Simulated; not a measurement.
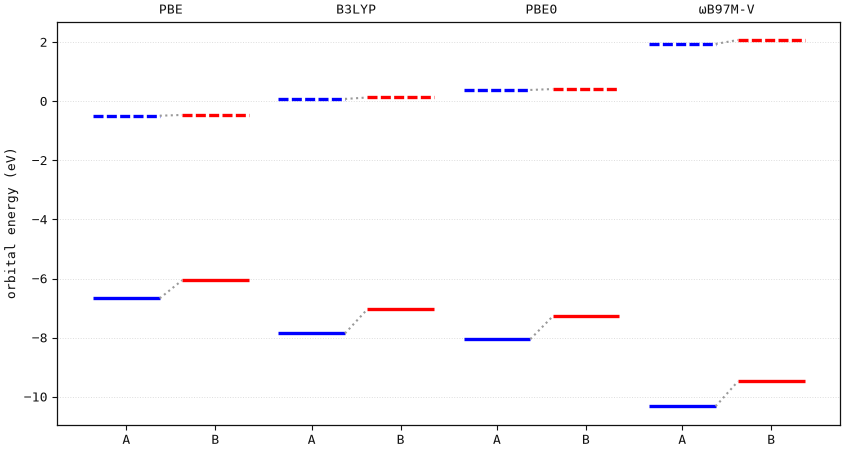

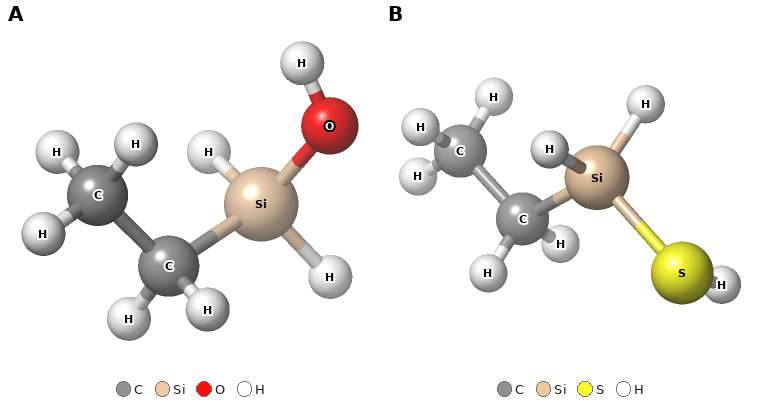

One change: A, C₂H₈OSi (SMILES CC[SiH2]O), becomes B, C₂H₈SSi (SMILES CC[SiH2]S). OH on Si is replaced by SH. HOMO (solid) and LUMO (dashed) computed in def2-TZVPP at PBE0-D4/def2-TZVP geometries, both minima by their frequencies, gas phase. Empty levels above zero depend strongly on the basis.

What does the change do to HOMO and LUMO?

PBE: the HOMO rises by 0.61 eV, the LUMO rises by 0.03 eV, and the separation goes from 6.18 to 5.60 eV. B3LYP: the HOMO rises by 0.81 eV, the LUMO rises by 0.05 eV, and the separation goes from 7.93 to 7.17 eV. PBE0: the HOMO rises by 0.77 eV, the LUMO rises by 0.03 eV, and the separation goes from 8.43 to 7.69 eV. ωB97M-V: the HOMO rises by 0.84 eV, the LUMO rises by 0.14 eV, and the separation goes from 12.26 to 11.55 eV.

Do the functionals agree on the effect?

They agree on the direction for both levels; the HOMO shift lies between 0.61 and 0.84 eV and the LUMO shift between 0.03 and 0.14 eV, while the separations themselves differ by up to 6.1 eV between functionals.

Known limits of this run: one conformer of each flexible molecule.
